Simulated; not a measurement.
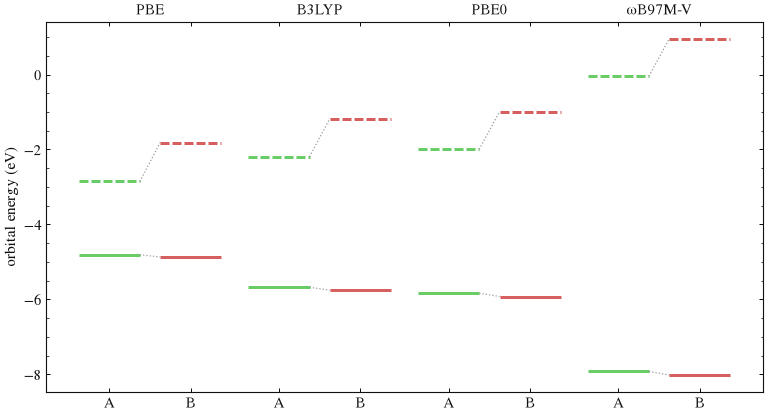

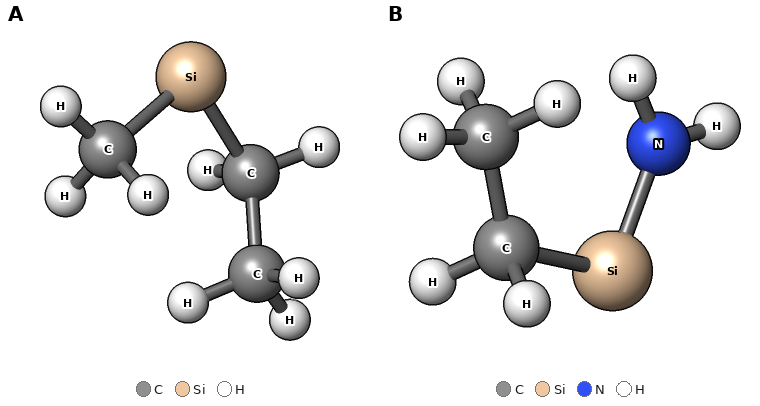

One change: A, C₃H₈Si (SMILES CC[Si]C), becomes B, C₂H₇NSi (SMILES CC[Si]N). CH₃ on Si is replaced by NH₂. HOMO (solid) and LUMO (dashed) computed in def2-TZVPP at PBE0-D4/def2-TZVP geometries, both minima by their frequencies, gas phase. Empty levels above zero depend strongly on the basis.

### What does the change do to HOMO and LUMO?

PBE: the HOMO falls by 0.06 eV, the LUMO rises by 1.04 eV, and the separation goes from 1.95 to 3.06 eV. B3LYP: the HOMO falls by 0.08 eV, the LUMO rises by 1.02 eV, and the separation goes from 3.48 to 4.58 eV. PBE0: the HOMO falls by 0.09 eV, the LUMO rises by 1.01 eV, and the separation goes from 3.84 to 4.94 eV. ωB97M-V: the HOMO falls by 0.10 eV, the LUMO rises by 1.00 eV, and the separation goes from 7.88 to 8.98 eV.

### Do the functionals agree on the effect?

They agree on the direction for both levels; the HOMO shift lies between −0.10 and −0.06 eV and the LUMO shift between 1.00 and 1.04 eV, while the separations themselves differ by up to 5.9 eV between functionals.

Note: one conformer of each flexible molecule.
